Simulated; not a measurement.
## Ti36O72: geometry relaxation (part 1 of 3)

The run: geometry relaxation of Ti36O72 (defect cell, 108 atoms in the cell). Method and program: DFT, PBEsol, PAW, plane waves.

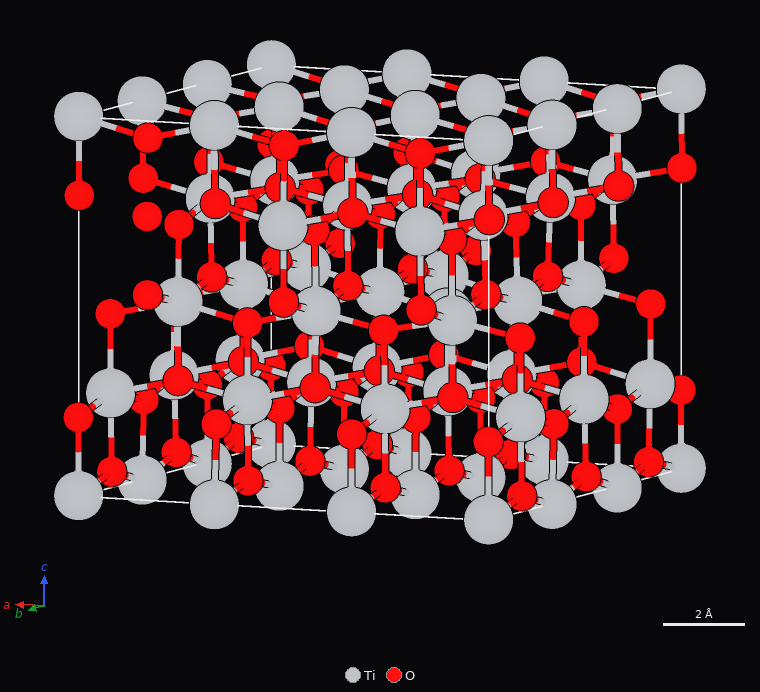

Figure 1. The input geometry (ball-and-stick view of the cell of the calculation, seen at an oblique angle). An atom can appear more than once, as a periodic image.

## The input
```yaml
crystal:
  lattice:
    - [11.311282, 0.000005, -0.000027]
    - [0.000005, 11.311282, -0.000027]
    - [-0.000023, -0.000023, 9.548388]
  atoms:
    - { symbol: Ti, position: [0.001923, 0.996176, 0.001038] }
    - { symbol: Ti, position: [0.998608, 0.335726, 0.995463] }
    - { symbol: Ti, position: [0.002282, 0.666190, 0.996949] }
    - { symbol: Ti, position: [0.334834, 0.999360, 0.001454] }
    - { symbol: Ti, position: [0.331185, 0.335668, 0.001333] }
    - { symbol: Ti, position: [0.335912, 0.666504, 0.001268] }
    - { symbol: Ti, position: [0.668935, 0.000212, 0.998823] }
    - { symbol: Ti, position: [0.666185, 0.331369, 0.002018] }
    - { symbol: Ti, position: [0.666882, 0.668357, 0.002694] }
    - { symbol: Ti, position: [0.997848, 0.166689, 0.246894] }
    - { symbol: Ti, position: [0.002092, 0.500736, 0.251528] }
    - { symbol: Ti, position: [0.000518, 0.833369, 0.249582] }
    - { symbol: Ti, position: [0.334273, 0.168607, 0.250925] }
    - { symbol: Ti, position: [0.334716, 0.499828, 0.251667] }
    - { symbol: Ti, position: [0.331186, 0.832318, 0.250486] }
    - { symbol: Ti, position: [0.663802, 0.166504, 0.247566] }
    - { symbol: Ti, position: [0.666632, 0.500656, 0.254179] }
    - { symbol: Ti, position: [0.667181, 0.832212, 0.251909] }
    - { symbol: Ti, position: [0.335396, 0.498732, 0.457866] }
    - { symbol: Ti, position: [0.167870, 0.999609, 0.751519] }
    - { symbol: Ti, position: [0.162950, 0.332172, 0.750315] }
    - { symbol: Ti, position: [0.169334, 0.667938, 0.748222] }
    - { symbol: Ti, position: [0.500952, 0.001042, 0.745811] }
    - { symbol: Ti, position: [0.501221, 0.332239, 0.751973] }
    - { symbol: Ti, position: [0.500856, 0.666494, 0.753360] }
    - { symbol: Ti, position: [0.835155, 0.332999, 0.751738] }
    - { symbol: Ti, position: [0.834638, 0.669299, 0.751021] }
    - { symbol: Ti, position: [0.165957, 0.166152, 0.496360] }
    - { symbol: Ti, position: [0.165544, 0.496899, 0.499485] }
    - { symbol: Ti, position: [0.166845, 0.833257, 0.494138] }
    - { symbol: Ti, position: [0.501677, 0.164345, 0.501243] }
    - { symbol: Ti, position: [0.501868, 0.497042, 0.502229] }
    - { symbol: Ti, position: [0.499655, 0.832148, 0.497058] }
    - { symbol: Ti, position: [0.834582, 0.169172, 0.503023] }
    - { symbol: Ti, position: [0.833535, 0.498943, 0.501111] }
    - { symbol: Ti, position: [0.837281, 0.830973, 0.500434] }
    - { symbol: O, position: [0.001634, 0.998515, 0.207488] }
    - { symbol: O, position: [0.000437, 0.331424, 0.203183] }
    - { symbol: O, position: [0.998312, 0.665470, 0.209509] }
    - { symbol: O, position: [0.333382, 0.001578, 0.206615] }
    - { symbol: O, position: [0.335007, 0.329575, 0.209344] }
    - { symbol: O, position: [0.333373, 0.668495, 0.204838] }
    - { symbol: O, position: [0.666116, 0.996131, 0.211316] }
    - { symbol: O, position: [0.666010, 0.334092, 0.205094] }
    - { symbol: O, position: [0.665904, 0.666826, 0.207968] }
    - { symbol: O, position: [0.997425, 0.164519, 0.457511] }
    - { symbol: O, position: [0.001112, 0.502976, 0.456532] }
    - { symbol: O, position: [0.000733, 0.834774, 0.458666] }
    - { symbol: O, position: [0.333415, 0.167988, 0.455800] }
    - { symbol: O, position: [0.334134, 0.834241, 0.457894] }
    - { symbol: O, position: [0.668580, 0.167560, 0.459261] }
    - { symbol: O, position: [0.667406, 0.498575, 0.456346] }
    - { symbol: O, position: [0.666927, 0.831894, 0.455494] }
    - { symbol: O, position: [0.001988, 0.165981, 0.040730] }
    - { symbol: O, position: [0.997762, 0.498887, 0.047660] }
    - { symbol: O, position: [0.998054, 0.832716, 0.042153] }
    - { symbol: O, position: [0.336496, 0.169278, 0.039641] }
    - { symbol: O, position: [0.331225, 0.500689, 0.042078] }
    - { symbol: O, position: [0.331076, 0.832380, 0.042441] }
    - { symbol: O, position: [0.664186, 0.163960, 0.043851] }
    - { symbol: O, position: [0.670831, 0.500325, 0.045805] }
    - { symbol: O, position: [0.665708, 0.832360, 0.039565] }
    - { symbol: O, position: [0.999333, 0.998413, 0.793085] }
    - { symbol: O, position: [0.995463, 0.334845, 0.791505] }
    - { symbol: O, position: [0.998451, 0.668486, 0.793404] }
    - { symbol: O, position: [0.332781, 0.997297, 0.788666] }
    - { symbol: O, position: [0.334668, 0.332161, 0.788265] }
    - { symbol: O, position: [0.330742, 0.665143, 0.792466] }
    - { symbol: O, position: [0.667009, 0.999497, 0.792853] }
    - { symbol: O, position: [0.666755, 0.333516, 0.790177] }
    - { symbol: O, position: [0.663869, 0.669339, 0.790176] }
    - { symbol: O, position: [0.165217, 0.165355, 0.293433] }
    - { symbol: O, position: [0.165826, 0.498814, 0.292797] }
    - { symbol: O, position: [0.165877, 0.833326, 0.291166] }
    - { symbol: O, position: [0.500923, 0.167425, 0.292058] }
    - { symbol: O, position: [0.499905, 0.504134, 0.295150] }
    - { symbol: O, position: [0.501309, 0.833984, 0.295533] }
    - { symbol: O, position: [0.829675, 0.165135, 0.293208] }
    - { symbol: O, position: [0.833691, 0.498586, 0.297576] }
    - { symbol: O, position: [0.835158, 0.834853, 0.293065] }
    - { symbol: O, position: [0.831948, 0.002219, 0.748786] }
    - { symbol: O, position: [0.166028, 0.001774, 0.957151] }
    - { symbol: O, position: [0.168866, 0.334281, 0.954476] }
    - { symbol: O, position: [0.164916, 0.664067, 0.959065] }
    - { symbol: O, position: [0.498143, 0.000987, 0.956488] }
    - { symbol: O, position: [0.499017, 0.331971, 0.957963] }
    - { symbol: O, position: [0.498199, 0.668628, 0.955266] }
    - { symbol: O, position: [0.831129, 0.000166, 0.955074] }
    - { symbol: O, position: [0.833890, 0.334404, 0.962801] }
    - { symbol: O, position: [0.834014, 0.667045, 0.961607] }
    - { symbol: O, position: [0.164541, 0.000490, 0.544847] }
    - { symbol: O, position: [0.169631, 0.333112, 0.541986] }
    - { symbol: O, position: [0.163946, 0.665959, 0.539923] }
    - { symbol: O, position: [0.500587, 0.999574, 0.543630] }
    - { symbol: O, position: [0.499559, 0.332383, 0.541038] }
    - { symbol: O, position: [0.499698, 0.667689, 0.541802] }
    - { symbol: O, position: [0.831720, 0.000904, 0.541803] }
    - { symbol: O, position: [0.830926, 0.334306, 0.542437] }
    - { symbol: O, position: [0.831499, 0.668463, 0.543791] }
    - { symbol: O, position: [0.165483, 0.168953, 0.707785] }
    - { symbol: O, position: [0.170059, 0.499205, 0.706952] }
    - { symbol: O, position: [0.168410, 0.832988, 0.706958] }
    - { symbol: O, position: [0.498381, 0.167997, 0.708057] }
    - { symbol: O, position: [0.498785, 0.500514, 0.707977] }
    - { symbol: O, position: [0.503893, 0.832047, 0.710328] }
    - { symbol: O, position: [0.829332, 0.168107, 0.705374] }
    - { symbol: O, position: [0.834876, 0.500967, 0.704830] }
    - { symbol: O, position: [0.834367, 0.832038, 0.704039] }
  symmetry: { detect: false }
kpoints:
  mp_grid: { grid: [1, 1, 1], shift: [0.25, 0.25, 0.25] }
hamiltonian:
  xc: pbesol
scf:
  occupations: { method: fermi_dirac, width: 0.01 }
relax:
  f_tol: 0.03
  max_steps: 80
  escape_saddle: false
  adjacent_minimum: "off"
output:
  forces: true
  eigenvalues: true
  populations: true
```

Run on 1 × NVIDIA H100 80GB HBM3, 4 threads of AMD EPYC, 45 GiB of memory available, shared host.

Run as:
```bash
dft run in.yaml --threads 4 --pin off --max-ram 42750MiB --runs-dir r --events-out ev --progress --plain --backend cuda --devices 0, --max-vram 37GiB
```

## Log
```
Pseudopotentials: kind: paw
Functional definition: PBEsol
  exchange = pbesol_x
  correlation = pbesol_c
Crystal: 108 atoms, lattice volume = 1221.669 Å³
Basis set: ecut = 420 eV, 23803 PW (Γ), exchange–correlation on 160×160×128 points (8 copies of the dense FFT grid, shifted against one another)
Bands: 540, of which v1, the nominal top of the filled ones, is band 432 counted from 1 (431 counted from 0)
Symmetry: 1 space group operations
k-points: 1
Non-local potential: Ti, projectors of the file, l = 0: 3, l = 1: 2, l = 2: 3, l = 3: 1
Non-local potential: O, projectors of the file, l = 0: 2, l = 1: 2, l = 2: 1
PAW form: soft (Blöchl's): semilocal exchange-correlation on the pseudo side does not see the compensation charge
PAW frozen core: Ti, regenerated for the run's functional, and the local potential with it (the file was generated under x = pbe(κ = 0.804, μ = 0.2195149727645171), c = pbe(β = 0.06672455060314922))
PAW frozen core: O, regenerated for the run's functional, and the local potential with it (the file was generated under x = pbe(κ = 0.804, μ = 0.2195149727645171), c = pbe(β = 0.06672455060314922))
PAW one-centre angular grid: Ti, 590 points (default); XC on 64 Gauss nodes
PAW one-centre angular grid: O, 110 points (default); XC on 64 Gauss nodes
Initial density: superposition of atomic densities (neutral atoms: chi_scale 0, normalization atom), corrected by the library's trained network
Initial wavefunctions: pseudopotential atomic-orbital guess
Functional: x = pbesol(κ = 0.804, μ = 0.12345679012345678), c = pbesol(β = 0.046)
SCF iter   1: F=—  HF=-129564.776379 eV  |F-HF|=—  |Δ(HF+E_count)|=         —  Δρ=2.29e-2  dr2=8.14e0  ethr=1.77e-3  ⟨swp⟩=5.0  Hψ=1941  notcnv=0  defer=95
preconditioner: auto → LDOS  [insulator: Δε(μ)=0.053 eV  Ē_g=9.534 eV  σ=0.010 eV  W_gap=0.87  n_scr=346 (ndim 8)  ℏωp=25.5 eV  f_vac=0.100  D(μ)=24.25/eV (n_scr^D=152)  ε∞_Penn≈8.2  β→1.0]
SCF iter   2: F=—  HF=-129575.667298 eV  |F-HF|=—  |Δ(HF+E_count)|=    1.09e1  Δρ=8.59e-2  dr2=2.48e2  ethr=9.42e-4  ⟨swp⟩=2.0  Hψ=1021  notcnv=0  defer=103  recentre
preconditioner: auto → Resta (q_TF=auto, 2.575 Å⁻¹)  ε∞=7.5  [insulator: Δε(μ)=1.123 eV  Ē_g=10.033 eV  σ=0.010 eV  W_gap=1.00  n_scr=346 (ndim 8)  ℏωp=25.5 eV  f_vac=0.092  D(μ)=0.00/eV (n_scr^D=0)  ε∞_Penn≈7.5  β→0.5]
SCF iter   3: F=—  HF=-129564.097756 eV  |F-HF|=—  |Δ(HF+E_count)|=    1.16e1  Δρ=1.59e-2  dr2=5.03e0  ethr=9.42e-4  ⟨swp⟩=3.0  Hψ=918  notcnv=0  defer=103
SCF iter   4: F=—  HF=-129563.722016 eV  |F-HF|=—  |Δ(HF+E_count)|=   3.76e-1  Δρ=1.01e-2  dr2=2.66e0  ethr=5.83e-4  ⟨swp⟩=2.0  Hψ=625  notcnv=0  defer=103
SCF iter   5: F=—  HF=-129563.628625 eV  |F-HF|=—  |Δ(HF+E_count)|=   9.34e-2  Δρ=8.94e-3  dr2=1.94e0  ethr=3.08e-4  ⟨swp⟩=2.0  Hψ=445  notcnv=0  defer=103
SCF iter   6: F=—  HF=-129563.636336 eV  |F-HF|=—  |Δ(HF+E_count)|=   7.71e-3  Δρ=2.49e-2  dr2=1.68e1  ethr=2.24e-4  ⟨swp⟩=2.0  Hψ=448  notcnv=0  defer=103  recentre
SCF iter   7: F=—  HF=-129563.528478 eV  |F-HF|=—  |Δ(HF+E_count)|=   1.08e-1  Δρ=6.14e-3  dr2=9.96e-1  ethr=2.24e-4  ⟨swp⟩=2.0  Hψ=627  notcnv=0  defer=99
SCF iter   8: F=—  HF=-129563.514107 eV  |F-HF|=—  |Δ(HF+E_count)|=   1.44e-2  Δρ=3.09e-3  dr2=2.41e-1  ethr=1.15e-4  ⟨swp⟩=2.0  Hψ=448  notcnv=0  defer=99
SCF iter   9: F=—  HF=-129563.522475 eV  |F-HF|=—  |Δ(HF+E_count)|=   8.37e-3  Δρ=4.30e-3  dr2=5.52e-1  ethr=2.79e-5  ⟨swp⟩=2.0  Hψ=665  notcnv=0  defer=99  recentre
SCF iter  10: F=—  HF=-129563.518925 eV  |F-HF|=—  |Δ(HF+E_count)|=   3.55e-3  Δρ=1.10e-3  dr2=3.58e-2  ethr=2.79e-5  ⟨swp⟩=2.0  Hψ=444  notcnv=0  defer=99
SCF iter  11: F=—  HF=-129563.523109 eV  |F-HF|=—  |Δ(HF+E_count)|=   4.18e-3  Δρ=9.33e-4  dr2=2.83e-2  ethr=4.15e-6  ⟨swp⟩=2.0  Hψ=449  notcnv=0  defer=99
SCF iter  12: F=—  HF=-129563.526994 eV  |F-HF|=—  |Δ(HF+E_count)|=   3.88e-3  Δρ=6.26e-4  dr2=1.30e-2  ethr=3.28e-6  ⟨swp⟩=2.0  Hψ=442  notcnv=0  defer=99
SCF iter  13: F=—  HF=-129563.514062 eV  |F-HF|=—  |Δ(HF+E_count)|=   1.29e-2  Δρ=1.72e-4  dr2=6.72e-4  ethr=1.50e-6  ⟨swp⟩=1.0  Hψ=540  notcnv=0  defer=99
SCF iter  14: F=—  HF=-129563.514088 eV  |F-HF|=—  |Δ(HF+E_count)|=   2.59e-5  Δρ=2.43e-4  dr2=8.54e-4  ethr=7.78e-8  ⟨swp⟩=2.0  Hψ=656  notcnv=0  defer=99
SCF iter  15: F=—  HF=-129563.514069 eV  |F-HF|=—  |Δ(HF+E_count)|=   1.92e-5  Δρ=2.68e-4  dr2=2.34e-3  ethr=7.78e-8  ⟨swp⟩=2.0  Hψ=445  notcnv=0  defer=99  recentre
SCF iter  16: F=—  HF=-129563.514066 eV  |F-HF|=—  |Δ(HF+E_count)|=   2.51e-6  Δρ=1.78e-4  dr2=1.06e-3  ethr=7.78e-8  ⟨swp⟩=1.0  Hψ=441  notcnv=0  defer=99
SCF iter  17: F=—  HF=-129563.514061 eV  |F-HF|=—  |Δ(HF+E_count)|=   4.80e-6  Δρ=2.82e-5  dr2=2.29e-5  ethr=7.78e-8  ⟨swp⟩=1.0  Hψ=441  notcnv=0  defer=99
SCF iter  18: F=—  HF=-129563.514063 eV  |F-HF|=—  |Δ(HF+E_count)|=   1.25e-6  Δρ=4.40e-5  dr2=5.96e-5  ethr=2.60e-9  ⟨swp⟩=10.0  Hψ=1865  notcnv=0
SCF iter  19: F=-129563.514061 eV  HF=-129563.514063 eV  |F-HF|=1.95e-6  |Δ(HF+E_count)|=   1.92e-8  Δρ=1.08e-5  dr2=2.83e-6  ethr=2.60e-9  ⟨swp⟩=1.0  Hψ=986  notcnv=0
SCF 1 converged in 19 iterations: F = -129563.514061 eV  dr2 = 2.83e-6
relax step   1: F+E_penalty+E_count = -129563.51406072 eV  Δ(F+E_penalty+E_count) = +0.000e0 eV  max|allowed force component| = 8.109e0 eV/Å  Δτ_max = 0.0000 Å  (19 SCF iters, dr2 threshold 2.25e-5 eV, accepted)
Initial density: handed on by an earlier stage of this run
Initial wavefunctions: those handed on with the density
preconditioner: auto → Resta (q_TF=auto, 2.575 Å⁻¹)  ε∞=7.9  [insulator: Δε(μ)=0.971 eV  Ē_g=9.717 eV  σ=0.010 eV  W_gap=1.00  n_scr=346 (ndim 8)  ℏωp=25.5 eV  f_vac=0.095  D(μ)=0.00/eV (n_scr^D=0)  ε∞_Penn≈7.9]
preconditioner: auto → LDOS  [insulator: Δε(μ)=0.029 eV  Ē_g=9.494 eV  σ=0.010 eV  W_gap=0.62  n_scr=346 (ndim 8)  ℏωp=25.5 eV  f_vac=0.095  D(μ)=63.15/eV (n_scr^D=568)  ε∞_Penn≈8.2  β→1.0]
relax step   2: F+E_penalty+E_count = -129567.24142025 eV  Δ(F+E_penalty+E_count) = -3.727e0 eV  max|allowed force component| = 5.182e0 eV/Å  Δτ_max = 0.1739 Å  (25 SCF iters, dr2 threshold 1.00e-4 eV, accepted)
preconditioner: auto → Resta (q_TF=auto, 2.575 Å⁻¹)  ε∞=7.8  [insulator: Δε(μ)=0.882 eV  Ē_g=9.763 eV  σ=0.010 eV  W_gap=1.00  n_scr=346 (ndim 8)  ℏωp=25.5 eV  f_vac=0.094  D(μ)=0.00/eV (n_scr^D=0)  ε∞_Penn≈7.8]
preconditioner: auto → LDOS  [insulator: Δε(μ)=0.082 eV  Ē_g=9.558 eV  σ=0.010 eV  W_gap=0.97  n_scr=346 (ndim 8)  ℏωp=25.5 eV  f_vac=0.094  D(μ)=6.60/eV (n_scr^D=18)  ε∞_Penn≈8.1  β→1.0]
relax step   3: F+E_penalty+E_count = -129570.91370514 eV  Δ(F+E_penalty+E_count) = -3.672e0 eV  max|allowed force component| = 2.274e0 eV/Å  Δτ_max = 0.1991 Å  (29 SCF iters, dr2 threshold 1.00e-4 eV, accepted)
preconditioner: auto → LDOS  [metal: Δε(μ)=0.020 eV  Ē_g=9.775 eV  σ=0.010 eV  W_gap=0.45  n_scr=346 (ndim 8)  ℏωp=25.5 eV  f_vac=0.093  D(μ)=79.48/eV (n_scr^D=818)  β→1.0]
relax step   4: F+E_penalty+E_count = -129573.08747830 eV  Δ(F+E_penalty+E_count) = -2.174e0 eV  max|allowed force component| = 2.383e0 eV/Å  Δτ_max = 0.1953 Å  (18 SCF iters, dr2 threshold 1.00e-4 eV, accepted)
preconditioner: auto → Resta (q_TF=auto, 2.575 Å⁻¹)  ε∞=7.8  [insulator: Δε(μ)=0.555 eV  Ē_g=9.748 eV  σ=0.010 eV  W_gap=1.00  n_scr=346 (ndim 8)  ℏωp=25.5 eV  f_vac=0.094  D(μ)=0.00/eV (n_scr^D=0)  ε∞_Penn≈7.8]
relax step   5: F+E_penalty+E_count = -129574.36741942 eV  Δ(F+E_penalty+E_count) = -1.280e0 eV  max|allowed force component| = 2.329e0 eV/Å  Δτ_max = 0.1958 Å  (22 SCF iters, dr2 threshold 1.00e-4 eV, accepted)
preconditioner: auto → Resta (q_TF=auto, 2.575 Å⁻¹)  ε∞=7.8  [insulator: Δε(μ)=0.452 eV  Ē_g=9.780 eV  σ=0.010 eV  W_gap=1.00  n_scr=346 (ndim 8)  ℏωp=25.5 eV  f_vac=0.096  D(μ)=0.00/eV (n_scr^D=0)  ε∞_Penn≈7.8]
preconditioner: auto → LDOS  [insulator: Δε(μ)=0.067 eV  Ē_g=9.756 eV  σ=0.010 eV  W_gap=0.93  n_scr=346 (ndim 8)  ℏωp=25.5 eV  f_vac=0.096  D(μ)=13.02/eV (n_scr^D=48)  ε∞_Penn≈7.8  β→1.0]
relax step   6: F+E_penalty+E_count = -129575.59637655 eV  Δ(F+E_penalty+E_count) = -1.229e0 eV  max|allowed force component| = 2.008e0 eV/Å  Δτ_max = 0.2000 Å  (18 SCF iters, dr2 threshold 1.00e-4 eV, accepted)
preconditioner: auto → Resta (q_TF=auto, 2.575 Å⁻¹)  ε∞=7.7  [insulator: Δε(μ)=0.311 eV  Ē_g=9.818 eV  σ=0.010 eV  W_gap=1.00  n_scr=346 (ndim 8)  ℏωp=25.5 eV  f_vac=0.098  D(μ)=0.00/eV (n_scr^D=0)  ε∞_Penn≈7.7]
preconditioner: auto → LDOS  [insulator: Δε(μ)=0.085 eV  Ē_g=9.809 eV  σ=0.010 eV  W_gap=0.97  n_scr=346 (ndim 8)  ℏωp=25.5 eV  f_vac=0.098  D(μ)=5.62/eV (n_scr^D=18)  ε∞_Penn≈7.8  β→1.0]
relax step   7: F+E_penalty+E_count = -129576.67389273 eV  Δ(F+E_penalty+E_count) = -1.078e0 eV  max|allowed force component| = 2.701e0 eV/Å  Δτ_max = 0.1948 Å  (12 SCF iters, dr2 threshold 1.00e-4 eV, accepted)
preconditioner: auto → LDOS  [insulator: Δε(μ)=0.048 eV  Ē_g=9.843 eV  σ=0.010 eV  W_gap=0.83  n_scr=346 (ndim 8)  ℏωp=25.5 eV  f_vac=0.098  D(μ)=32.39/eV (n_scr^D=210)  ε∞_Penn≈7.7  β→1.0]
preconditioner: auto → Resta (q_TF=auto, 2.575 Å⁻¹)  ε∞=7.7  [insulator: Δε(μ)=0.111 eV  Ē_g=9.847 eV  σ=0.010 eV  W_gap=0.99  n_scr=346 (ndim 8)  ℏωp=25.5 eV  f_vac=0.098  D(μ)=1.55/eV (n_scr^D=0)  ε∞_Penn≈7.7  β→0.5]
relax step   8: F+E_penalty+E_count = -129577.03176638 eV  Δ(F+E_penalty+E_count) = -3.579e-1 eV  max|allowed force component| = 3.759e0 eV/Å  Δτ_max = 0.1918 Å  (15 SCF iters, dr2 threshold 1.00e-4 eV, accepted)
preconditioner: auto → LDOS  [insulator: Δε(μ)=0.060 eV  Ē_g=9.833 eV  σ=0.010 eV  W_gap=0.90  n_scr=346 (ndim 8)  ℏωp=25.5 eV  f_vac=0.098  D(μ)=23.43/eV (n_scr^D=136)  ε∞_Penn≈7.7  β→1.0]
relax step   9: F+E_penalty+E_count = -129577.41160367 eV  Δ(F+E_penalty+E_count) = -3.798e-1 eV  max|allowed force component| = 7.039e-1 eV/Å  Δτ_max = 0.0724 Å  (16 SCF iters, dr2 threshold 1.00e-4 eV, accepted)
preconditioner: auto → LDOS  [insulator: Δε(μ)=0.044 eV  Ē_g=9.834 eV  σ=0.010 eV  W_gap=0.80  n_scr=346 (ndim 8)  ℏωp=25.5 eV  f_vac=0.097  D(μ)=36.37/eV (n_scr^D=254)  ε∞_Penn≈7.7  β→1.0]
relax step  10: F+E_penalty+E_count = -129577.71561595 eV  Δ(F+E_penalty+E_count) = -3.040e-1 eV  max|allowed force component| = 4.258e-1 eV/Å  Δτ_max = 0.2000 Å  (16 SCF iters, dr2 threshold 3.10e-5 eV, accepted)
preconditioner: auto → Resta (q_TF=auto, 2.575 Å⁻¹)  ε∞=7.7  [insulator: Δε(μ)=0.303 eV  Ē_g=9.830 eV  σ=0.010 eV  W_gap=1.00  n_scr=346 (ndim 8)  ℏωp=25.5 eV  f_vac=0.096  D(μ)=0.00/eV (n_scr^D=0)  ε∞_Penn≈7.7]
preconditioner: auto → LDOS  [insulator: Δε(μ)=0.054 eV  Ē_g=9.798 eV  σ=0.010 eV  W_gap=0.87  n_scr=346 (ndim 8)  ℏωp=25.5 eV  f_vac=0.096  D(μ)=23.50/eV (n_scr^D=136)  ε∞_Penn≈7.8  β→1.0]
relax step  11: F+E_penalty+E_count = -129577.94585311 eV  Δ(F+E_penalty+E_count) = -2.302e-1 eV  max|allowed force component| = 1.058e0 eV/Å  Δτ_max = 0.2000 Å  (21 SCF iters, dr2 threshold 1.13e-5 eV, accepted)
preconditioner: auto → Resta (q_TF=auto, 2.575 Å⁻¹)  ε∞=7.7  [insulator: Δε(μ)=0.285 eV  Ē_g=9.819 eV  σ=0.010 eV  W_gap=1.00  n_scr=346 (ndim 8)  ℏωp=25.5 eV  f_vac=0.096  D(μ)=0.00/eV (n_scr^D=0)  ε∞_Penn≈7.7]
preconditioner: auto → LDOS  [insulator: Δε(μ)=0.040 eV  Ē_g=9.795 eV  σ=0.010 eV  W_gap=0.76  n_scr=346 (ndim 8)  ℏωp=25.5 eV  f_vac=0.096  D(μ)=41.52/eV (n_scr^D=314)  ε∞_Penn≈7.8  β→1.0]
relax step  12: F+E_penalty+E_count = -129578.07615000 eV  Δ(F+E_penalty+E_count) = -1.303e-1 eV  max|allowed force component| = 1.175e0 eV/Å  Δτ_max = 0.1655 Å  (17 SCF iters, dr2 threshold 1.00e-4 eV, accepted)
preconditioner: auto → Resta (q_TF=auto, 2.575 Å⁻¹)  ε∞=7.7  [insulator: Δε(μ)=0.470 eV  Ē_g=9.820 eV  σ=0.010 eV  W_gap=1.00  n_scr=346 (ndim 8)  ℏωp=25.5 eV  f_vac=0.095  D(μ)=0.00/eV (n_scr^D=0)  ε∞_Penn≈7.7]
preconditioner: auto → LDOS  [insulator: Δε(μ)=0.076 eV  Ē_g=9.792 eV  σ=0.010 eV  W_gap=0.96  n_scr=346 (ndim 8)  ℏωp=25.5 eV  f_vac=0.095  D(μ)=8.77/eV (n_scr^D=30)  ε∞_Penn≈7.8  β→1.0]
```

The PBEsol relaxation behind this (108 atoms in its input) took 74 s of wall time on one NVIDIA H100 GPU, with 4 threads of AMD EPYC 7R13. The machine was shared, so the time is rough. The program was a development build.
